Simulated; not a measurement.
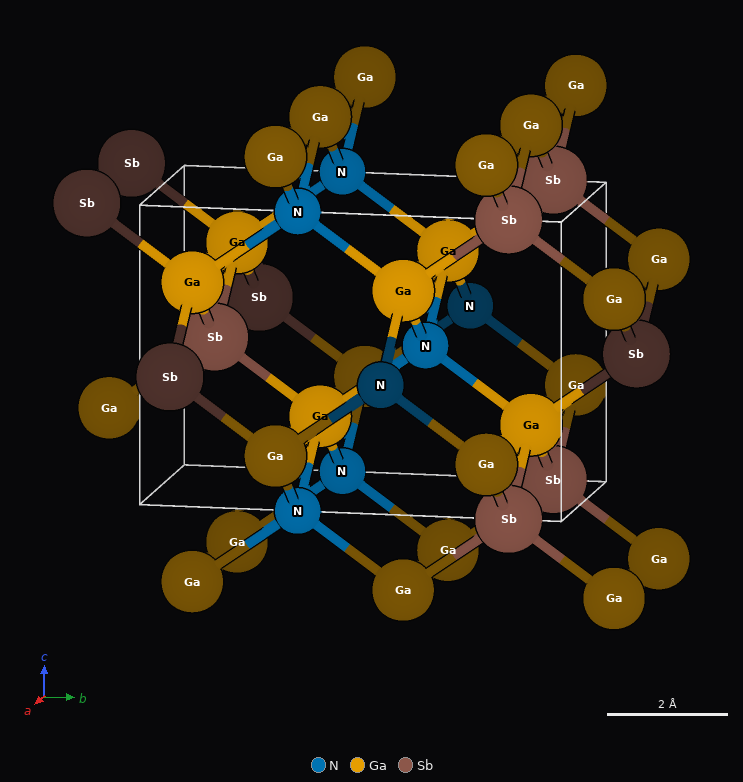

*The starting structure (ball-and-stick view of the cell of the calculation, seen slightly off an axis; neighbours outside the cell are drawn fainter). An atom can appear more than once, as a periodic image.*

Near neighbours in the periodic cell (some may lie outside the picture): N has 4 Ga at 2.20 Å; Ga has 3 N at 2.20 Å and 1 Sb at 2.20 Å; Sb has 4 Ga at 2.20 Å; Ga has 1 N at 2.20 Å and 3 Sb at 2.20 Å.

**Geometry relaxation of Ga$_{2}$SbN (part 1 of 4)**

System: Ga$_{2}$SbN (Pmn2₁, 8 atoms in the cell).
Method: DFT, PBE, plane waves, PAW.

The structure was built on a prototype by a generator; it need not be a known phase. The run did not end well.

### Input file
```yaml
crystal:
  lattice:
    - [3.5988719798, 0.0, 0.0]
    - [0.0, 7.1977439595, 0.0]
    - [0.0, 0.0, 5.089573563]
  atoms:
    - { symbol: "N", position: [0.0, 0.375, 0.0] }
    - { symbol: Ga, position: [0.5, 0.375, 0.25] }
    - { symbol: "N", position: [0.5, 0.625, 0.5] }
    - { symbol: Ga, position: [0.0, 0.625, 0.75] }
    - { symbol: Sb, position: [0.0, 0.875, 0.0] }
    - { symbol: Ga, position: [0.5, 0.875, 0.25] }
    - { symbol: Sb, position: [0.5, 0.125, 0.5] }
    - { symbol: Ga, position: [0.0, 0.125, 0.75] }
kpoints:
  mp_grid: { grid: [6, 4, 4] }
hamiltonian:
  xc: pbe
scf:
  occupations: { method: fermi_dirac, width: 0.02 }
relax:
  f_tol: 0.005
  cell: {}
```

Launched with:
```bash
dft run input.yaml --threads 4 --pin off --max-ram 6451MiB --backend cpu --events-out ev --progress --plain --runs-dir out
```

### The program's output
```
Engine: dft, x86_64-unknown-linux-gnu
Pseudopotentials: kind: paw
Pseudopotential: N, paw, valence charge 5, recommended cutoff 420 eV (normal), N.paw
Pseudopotential: Ga, paw, valence charge 13, recommended cutoff 420 eV (normal), Ga.paw
Pseudopotential: Sb, paw, valence charge 15, recommended cutoff 420 eV (normal), Sb.paw
Functional definition: PBE
  parameter kappa = 0.804
  parameter beta = 0.06672455060314922
  exchange = pbe_x(kappa = kappa, mu = beta*pi^2/3)
  correlation = pbe_c(beta = beta)
Crystal: 8 atoms, lattice volume = 131.839 Å³
Basis set: ecut = 420 eV, 2553 PW (Γ), exchange–correlation on 50×100×72 points (8 copies of the dense FFT grid, shifted against one another)
Bands: 56, of which v1, the nominal top of the filled ones, is band 46 counted from 1 (45 counted from 0)
Symmetry: 4 space group operations
Space group: Pmn21 (ITA 31), of the structure as read, at distance tolerance 5.1e-5 Å
k-points: 36 of 96 (time reversal used)
Non-local potential: N, projectors of the file, l = 0: 2, l = 1: 2, l = 2: 1
Non-local potential: Ga, projectors of the file, l = 0: 2, l = 1: 2, l = 2: 3, l = 3: 1
Non-local potential: Sb, projectors of the file, l = 0: 2, l = 1: 2, l = 2: 2, l = 3: 2
PAW form: soft (Blöchl's): semilocal exchange-correlation on the pseudo side does not see the compensation charge
PAW one-centre angular grid: N, 110 points (default); XC on 64 Gauss nodes
PAW one-centre angular grid: Ga, 590 points (default); XC on 64 Gauss nodes
PAW one-centre angular grid: Sb, 590 points (default); XC on 64 Gauss nodes
Initial density: superposition of atomic densities (neutral atoms: chi_scale 0, normalization atom), corrected by the library's trained network
Initial wavefunctions: pseudopotential atomic-orbital guess
Functional: x = pbe(κ = 0.804, μ = 0.2195149727645171), c = pbe(β = 0.06672455060314922)
SCF iter   1: F=—  HF=-28859.395442 eV  |F-HF|=—  |Δ(HF+E_count)|=         —  Δρ=2.72e-3  dr2=8.62e-3  ethr=1.77e-3  ⟨swp⟩=6.5  Hψ=7679  notcnv=0  defer=4
preconditioner: auto → Resta (q_TF=auto, 2.569 Å⁻¹)  ε∞=3.5  [insulator: Δε(μ)=0.374 eV  Ē_g=19.426 eV  σ=0.020 eV  W_gap=1.00  n_scr=38 (ndim 8)  ℏωp=31.0 eV  f_vac=0.016  D(μ)=0.00/eV (n_scr^D=0)  ε∞_Penn≈3.5]
SCF iter   2: F=—  HF=-28859.393827 eV  |F-HF|=—  |Δ(HF+E_count)|=   1.62e-3  Δρ=1.44e-3  dr2=2.68e-3  ethr=9.37e-6  ⟨swp⟩=2.0  Hψ=3855  notcnv=0  defer=141
SCF iter   3: F=—  HF=-28859.393874 eV  |F-HF|=—  |Δ(HF+E_count)|=   4.67e-5  Δρ=8.59e-4  dr2=1.22e-3  ethr=2.91e-6  ⟨swp⟩=2.7  Hψ=3609  notcnv=0  defer=141
SCF iter   4: F=—  HF=-28859.393646 eV  |F-HF|=—  |Δ(HF+E_count)|=   2.28e-4  Δρ=1.97e-4  dr2=3.85e-5  ethr=1.32e-6  ⟨swp⟩=2.0  Hψ=2403  notcnv=0  defer=141
SCF iter   5: F=—  HF=-28859.393666 eV  |F-HF|=—  |Δ(HF+E_count)|=   2.05e-5  Δρ=7.48e-5  dr2=7.66e-6  ethr=4.18e-8  ⟨swp⟩=2.0  Hψ=3158  notcnv=0  defer=141
SCF iter   6: F=—  HF=-28859.393671 eV  |F-HF|=—  |Δ(HF+E_count)|=   4.70e-6  Δρ=4.39e-5  dr2=1.97e-6  ethr=8.32e-9  ⟨swp⟩=2.0  Hψ=3171  notcnv=0  defer=141
SCF iter   7: F=—  HF=-28859.393670 eV  |F-HF|=—  |Δ(HF+E_count)|=   1.11e-6  Δρ=1.39e-5  dr2=2.18e-7  ethr=2.14e-9  ⟨swp⟩=2.0  Hψ=3171  notcnv=0  defer=141
SCF iter   8: F=-28859.393670 eV  HF=-28859.393670 eV  |F-HF|=1.38e-8  |Δ(HF+E_count)|=   1.31e-7  Δρ=4.76e-6  dr2=3.02e-8  ethr=1.09e-10  ⟨swp⟩=4.3  Hψ=6945  notcnv=0
SCF 1 converged in 8 iterations: F = -28859.393670 eV  dr2 = 3.02e-8
  greatest PAW one-centre occupation: 0.997 electrons in one spin orbital (limit 2), on the Sb atom at site 6 (counted from 0), in its partial waves of l = 2
relax step   1: F+E_penalty+E_count = -28859.39366997 eV  Δ(F+E_penalty+E_count) = +0.000e0 eV  max|allowed force component| = 6.494e0 eV/Å  Δτ_max = 0.0000 Å  P = +38.566 GPa  Ω = 131.839 Å³  (8 SCF iters, dr2 threshold 1.00e-7 eV, accepted)
Crystal: 8 atoms, lattice volume = 144.212 Å³
Basis set: ecut = 420 eV, 2841 PW (Γ), exchange–correlation on 50×100×72 points (8 copies of the dense FFT grid, shifted against one another)
Initial density: handed on by an earlier stage of this run
Initial wavefunctions: those handed on with the density
iter 1 solved again at ethr=4.53e-4 eV; its pass at ethr=3.10e-3 eV (dr2=4.16e-1 eV) is discarded
SCF iter   1: F=—  HF=-28865.781517 eV  |F-HF|=—  |Δ(HF+E_count)|=         —  Δρ=2.25e-2  dr2=4.17e-1  ethr=4.53e-4  ⟨swp⟩=2.0  Hψ=10819  notcnv=0
preconditioner: auto → LDOS  [insulator: Δε(μ)=0.050 eV  Ē_g=18.949 eV  σ=0.020 eV  W_gap=0.55  n_scr=38 (ndim 8)  ℏωp=29.7 eV  f_vac=0.030  D(μ)=0.86/eV (n_scr^D=2)  ε∞_Penn≈3.4  β→1.0]
SCF iter   2: F=—  HF=-28865.832358 eV  |F-HF|=—  |Δ(HF+E_count)|=   5.08e-2  Δρ=1.13e-2  dr2=3.65e-1  ethr=4.53e-4  ⟨swp⟩=4.5  Hψ=4788  notcnv=0  defer=4
preconditioner: auto → Resta (q_TF=auto, 2.531 Å⁻¹)  ε∞=3.5  [insulator: Δε(μ)=0.053 eV  Ē_g=18.695 eV  σ=0.020 eV  W_gap=0.56  n_scr=38 (ndim 8)  ℏωp=29.7 eV  f_vac=0.018  D(μ)=0.49/eV (n_scr^D=0)  ε∞_Penn≈3.5  β→0.5]
SCF iter   3: F=—  HF=-28865.710747 eV  |F-HF|=—  |Δ(HF+E_count)|=   1.22e-1  Δρ=4.00e-3  dr2=1.15e-2  ethr=3.97e-4  ⟨swp⟩=3.2  Hψ=4052  notcnv=0  defer=115
SCF iter   4: F=—  HF=-28865.714220 eV  |F-HF|=—  |Δ(HF+E_count)|=   3.47e-3  Δρ=1.11e-3  dr2=1.75e-3  ethr=1.25e-5  ⟨swp⟩=2.0  Hψ=3610  notcnv=0  defer=143
SCF iter   5: F=—  HF=-28865.714213 eV  |F-HF|=—  |Δ(HF+E_count)|=   7.03e-6  Δρ=4.20e-4  dr2=2.76e-4  ethr=1.91e-6  ⟨swp⟩=2.0  Hψ=3169  notcnv=0  defer=143
SCF iter   6: F=—  HF=-28865.714268 eV  |F-HF|=—  |Δ(HF+E_count)|=   5.54e-5  Δρ=2.36e-4  dr2=1.10e-4  ethr=3.00e-7  ⟨swp⟩=2.2  Hψ=3057  notcnv=0  defer=143
SCF iter   7: F=—  HF=-28865.714252 eV  |F-HF|=—  |Δ(HF+E_count)|=   1.58e-5  Δρ=7.35e-5  dr2=8.25e-6  ethr=1.19e-7  ⟨swp⟩=2.0  Hψ=3164  notcnv=0  defer=143
SCF iter   8: F=—  HF=-28865.714258 eV  |F-HF|=—  |Δ(HF+E_count)|=   5.50e-6  Δρ=2.87e-5  dr2=1.15e-6  ethr=8.97e-9  ⟨swp⟩=2.0  Hψ=3530  notcnv=0  defer=143
SCF iter   9: F=-28865.714258 eV  HF=-28865.714259 eV  |F-HF|=2.30e-7  |Δ(HF+E_count)|=   9.48e-7  Δρ=1.18e-5  dr2=2.08e-7  ethr=8.70e-10  ⟨swp⟩=5.0  Hψ=8043  notcnv=0
SCF 2 converged in 9 iterations: F = -28865.714258 eV  dr2 = 2.08e-7
  greatest PAW one-centre occupation: 0.996 electrons in one spin orbital (limit 2), on the Sb atom at site 6 (counted from 0), in its partial waves of l = 2
relax step   2: F+E_penalty+E_count = -28865.71425840 eV  Δ(F+E_penalty+E_count) = -6.321e0 eV  max|allowed force component| = 3.383e0 eV/Å  Δτ_max = 0.1948 Å  P = +13.291 GPa  Ω = 144.212 Å³  energy of the carried Pulay correction = -1.477e-2 eV  (9 SCF iters, dr2 threshold 8.00e-7 eV, accepted)
[... from here on the SCF iterations and repeated set-up lines of each step are left out, up to the last step ...]
SCF 3 converged in 8 iterations: F = -28867.870077 eV  dr2 = 2.04e-7
relax step   3: F+E_penalty+E_count = -28867.87007693 eV  Δ(F+E_penalty+E_count) = -2.156e0 eV  max|allowed force component| = 1.487e0 eV/Å  Δτ_max = 0.1947 Å  P = +5.665 GPa  Ω = 148.114 Å³  energy of the carried Pulay correction = -1.916e-2 eV  (8 SCF iters, dr2 threshold 8.00e-7 eV, accepted)
SCF 4 converged in 9 iterations: F = -28868.677348 eV  dr2 = 2.47e-7
relax step   4: F+E_penalty+E_count = -28868.67734783 eV  Δ(F+E_penalty+E_count) = -8.073e-1 eV  max|allowed force component| = 7.314e-1 eV/Å  Δτ_max = 0.1948 Å  P = +2.206 GPa  Ω = 150.093 Å³  energy of the carried Pulay correction = -2.134e-2 eV  (9 SCF iters, dr2 threshold 8.00e-7 eV, accepted)
SCF 5 converged in 7 iterations: F = -28868.750377 eV  dr2 = 3.55e-7
relax step   5: F+E_penalty+E_count = -28868.75037661 eV  Δ(F+E_penalty+E_count) = -7.303e-2 eV  max|allowed force component| = 3.454e-1 eV/Å  Δτ_max = 0.0944 Å  P = -1.979 GPa  Ω = 155.782 Å³  energy of the carried Pulay correction = -2.744e-2 eV  (7 SCF iters, dr2 threshold 8.00e-7 eV, accepted)
SCF 6 converged in 8 iterations: F = -28868.821930 eV  dr2 = 1.50e-7
relax step   6: F+E_penalty+E_count = -28868.82193031 eV  Δ(F+E_penalty+E_count) = -7.155e-2 eV  max|allowed force component| = 1.798e-1 eV/Å  Δτ_max = 0.0629 Å  P = -0.811 GPa  Ω = 152.497 Å³  energy of the carried Pulay correction = -2.395e-2 eV  (8 SCF iters, dr2 threshold 8.00e-7 eV, accepted)
SCF 7 converged in 8 iterations: F = -28868.841316 eV  dr2 = 1.85e-7
relax step   7: F+E_penalty+E_count = -28868.84131598 eV  Δ(F+E_penalty+E_count) = -1.939e-2 eV  max|allowed force component| = 1.022e-1 eV/Å  Δτ_max = 0.0349 Å  P = -0.178 GPa  Ω = 150.646 Å³  energy of the carried Pulay correction = -2.194e-2 eV  (8 SCF iters, dr2 threshold 8.00e-7 eV, accepted)
SCF 8 converged in 10 iterations: F = -28868.874835 eV  dr2 = 4.62e-8
relax step   8: F+E_penalty+E_count = -28868.87483484 eV  Δ(F+E_penalty+E_count) = -3.352e-2 eV  max|allowed force component| = 2.012e-1 eV/Å  Δτ_max = 0.1194 Å  P = +1.383 GPa  Ω = 145.374 Å³  energy of the carried Pulay correction = -1.609e-2 eV  (10 SCF iters, dr2 threshold 6.53e-7 eV, accepted)
SCF 9 converged in 6 iterations: F = -28868.900161 eV  dr2 = 3.75e-7
relax step   9: F+E_penalty+E_count = -28868.90016100 eV  Δ(F+E_penalty+E_count) = -2.533e-2 eV  max|allowed force component| = 9.013e-2 eV/Å  Δτ_max = 0.0360 Å  P = +0.086 GPa  Ω = 148.001 Å³  energy of the carried Pulay correction = -1.903e-2 eV  (6 SCF iters, dr2 threshold 8.00e-7 eV, accepted)
SCF 10 converged in 8 iterations: F = -28868.910474 eV  dr2 = 3.01e-7
relax step  10: F+E_penalty+E_count = -28868.91047406 eV  Δ(F+E_penalty+E_count) = -1.031e-2 eV  max|allowed force component| = 6.667e-2 eV/Å  Δτ_max = 0.0316 Å  P = +0.266 GPa  Ω = 147.118 Å³  energy of the carried Pulay correction = -1.805e-2 eV  (8 SCF iters, dr2 threshold 8.00e-7 eV, accepted)
SCF 11 converged in 7 iterations: F = -28868.912745 eV  dr2 = 1.76e-7
relax step  11: F+E_penalty+E_count = -28868.91274549 eV  Δ(F+E_penalty+E_count) = -2.271e-3 eV  max|allowed force component| = 3.879e-2 eV/Å  Δτ_max = 0.0093 Å  P = +0.123 GPa  Ω = 147.279 Å³  energy of the carried Pulay correction = -1.823e-2 eV  (7 SCF iters, dr2 threshold 3.96e-7 eV, accepted)
SCF 12 converged in 7 iterations: F = -28868.913320 eV  dr2 = 4.50e-8
relax step  12: F+E_penalty+E_count = -28868.91331991 eV  Δ(F+E_penalty+E_count) = -5.744e-4 eV  max|allowed force component| = 3.049e-2 eV/Å  Δτ_max = 0.0122 Å  P = -0.065 GPa  Ω = 147.466 Å³  energy of the carried Pulay correction = -1.844e-2 eV  (7 SCF iters, dr2 threshold 1.55e-7 eV, accepted)
SCF 13 converged in 6 iterations: F = -28868.913690 eV  dr2 = 2.98e-8
relax step  13: F+E_penalty+E_count = -28868.91369034 eV  Δ(F+E_penalty+E_count) = -3.704e-4 eV  max|allowed force component| = 7.650e-3 eV/Å  Δτ_max = 0.0030 Å  P = -0.028 GPa  Ω = 147.383 Å³  energy of the carried Pulay correction = -1.835e-2 eV  (6 SCF iters, dr2 threshold 5.81e-8 eV, accepted)
SCF 14 converged in 7 iterations: F = -28868.913805 eV  dr2 = 3.54e-9
relax step  14: F+E_penalty+E_count = -28868.91380521 eV  Δ(F+E_penalty+E_count) = -1.149e-4 eV  max|allowed force component| = 3.042e-3 eV/Å  Δτ_max = 0.0016 Å  P = +0.019 GPa  Ω = 147.305 Å³  energy of the carried Pulay correction = -1.826e-2 eV  (7 SCF iters, dr2 threshold 3.66e-9 eV, accepted)
SCF 15 converged in 11 iterations: F = -28868.989751 eV  dr2 = 4.17e-11
relax step  15: F+E_penalty+E_count = -28868.98975090 eV  Δ(F+E_penalty+E_count) = -7.595e-2 eV  max|allowed force component| = 2.228e-2 eV/Å  Δτ_max = 0.0000 Å  P = +0.674 GPa  Ω = 147.305 Å³  stress off target by 1.62e0 GPa  SCF on the basis re-selected at this cell (its energy is not comparable with the rows above)  (11 SCF iters)
SCF 16 converged in 6 iterations: F = -28869.006472 eV  dr2 = 2.17e-7
relax step  16: F+E_penalty+E_count = -28869.00647183 eV  Δ(F+E_penalty+E_count) = -1.672e-2 eV  max|allowed force component| = 5.117e-2 eV/Å  Δτ_max = 0.0420 Å  P = +0.067 GPa  Ω = 147.540 Å³  energy of the carried Pulay correction = -2.623e-4 eV  (6 SCF iters, dr2 threshold 8.00e-7 eV, accepted)
SCF 17 converged in 10 iterations: F = -28869.098578 eV  dr2 = 1.24e-7
relax step  17: F+E_penalty+E_count = -28869.09857760 eV  Δ(F+E_penalty+E_count) = -9.211e-2 eV  max|allowed force component| = 1.635e-1 eV/Å  Δτ_max = 0.1012 Å  P = +0.385 GPa  Ω = 146.029 Å³  energy of the carried Pulay correction = +1.326e-3 eV  (10 SCF iters, dr2 threshold 8.00e-7 eV, accepted)
SCF 18 converged in 7 iterations: F = -28869.112937 eV  dr2 = 3.76e-7
relax step  18: F+E_penalty+E_count = -28869.11293660 eV  Δ(F+E_penalty+E_count) = -1.436e-2 eV  max|allowed force component| = 2.919e-1 eV/Å  Δτ_max = 0.1068 Å  P = +1.467 GPa  Ω = 144.841 Å³  energy of the carried Pulay correction = +2.481e-3 eV  (7 SCF iters, dr2 threshold 8.00e-7 eV, accepted)
SCF 19 converged in 8 iterations: F = -28869.181627 eV  dr2 = 3.35e-7
relax step  19: F+E_penalty+E_count = -28869.18162654 eV  Δ(F+E_penalty+E_count) = -6.869e-2 eV  max|allowed force component| = 1.915e-1 eV/Å  Δτ_max = 0.0601 Å  P = +0.286 GPa  Ω = 148.106 Å³  energy of the carried Pulay correction = -9.638e-4 eV  (8 SCF iters, dr2 threshold 8.00e-7 eV, accepted)
SCF 20 converged in 6 iterations: F = -28869.212156 eV  dr2 = 6.41e-7
relax step  20: F+E_penalty+E_count = -28869.21215649 eV  Δ(F+E_penalty+E_count) = -3.053e-2 eV  max|allowed force component| = 1.239e-1 eV/Å  Δτ_max = 0.0356 Å  P = +0.208 GPa  Ω = 148.374 Å³  energy of the carried Pulay correction = -1.298e-3 eV  (6 SCF iters, dr2 threshold 8.00e-7 eV, accepted)
SCF 21 converged in 7 iterations: F = -28869.177468 eV  dr2 = 6.72e-7
relax step  21: F+E_penalty+E_count = -28869.17746773 eV  Δ(F+E_penalty+E_count) = +3.469e-2 eV  max|allowed force component| = 3.813e-1 eV/Å  Δτ_max = 0.1224 Å  P = +1.414 GPa  Ω = 149.732 Å³  energy of the carried Pulay correction = -2.994e-3 eV  (7 SCF iters, dr2 threshold 8.00e-7 eV, rejected (line search))
SCF 22 converged in 14 iterations: F = -28869.251444 eV  dr2 = 2.86e-11
relax step  22: F+E_penalty+E_count = -28869.25144414 eV  Δ(F+E_penalty+E_count) = -3.929e-2 eV  max|allowed force component| = 8.633e-2 eV/Å  Δτ_max = 0.0954 Å  P = +0.068 GPa  Ω = 150.290 Å³  energy of the carried Pulay correction = -3.616e-3 eV  (14 SCF iters, accepted)
SCF 23 converged in 9 iterations: F = -28869.256835 eV  dr2 = 4.21e-7
relax step  23: F+E_penalty+E_count = -28869.25683497 eV  Δ(F+E_penalty+E_count) = -5.391e-3 eV  max|allowed force component| = 1.907e-1 eV/Å  Δτ_max = 0.0619 Å  P = -0.219 GPa  Ω = 152.268 Å³  energy of the carried Pulay correction = -6.216e-3 eV  (9 SCF iters, dr2 threshold 8.00e-7 eV, accepted)
SCF 24 converged in 7 iterations: F = -28869.265971 eV  dr2 = 7.68e-7
relax step  24: F+E_penalty+E_count = -28869.26597072 eV  Δ(F+E_penalty+E_count) = -9.136e-3 eV  max|allowed force component| = 3.597e-2 eV/Å  Δτ_max = 0.0166 Å  P = +0.048 GPa  Ω = 151.961 Å³  energy of the carried Pulay correction = -5.813e-3 eV  (7 SCF iters, dr2 threshold 8.00e-7 eV, accepted)
SCF 25 converged in 8 iterations: F = -28869.263875 eV  dr2 = 1.08e-8
relax step  25: F+E_penalty+E_count = -28869.26387456 eV  Δ(F+E_penalty+E_count) = +2.096e-3 eV  max|allowed force component| = 9.659e-2 eV/Å  Δτ_max = 0.0594 Å  P = -0.461 GPa  Ω = 151.736 Å³  energy of the carried Pulay correction = -5.524e-3 eV  (8 SCF iters, dr2 threshold 1.82e-7 eV, rejected (line search))
SCF 26 converged in 10 iterations: F = -28869.268155 eV  dr2 = 1.99e-11
```

The PBE relaxation behind this (8 atoms in its input) was stopped at its time limit after 5.7 min of wall time on 4 threads of AMD EPYC 7R43 (Zen 3), with a peak memory of 0.68 GiB. The host was shared with other jobs. The program was a development build.
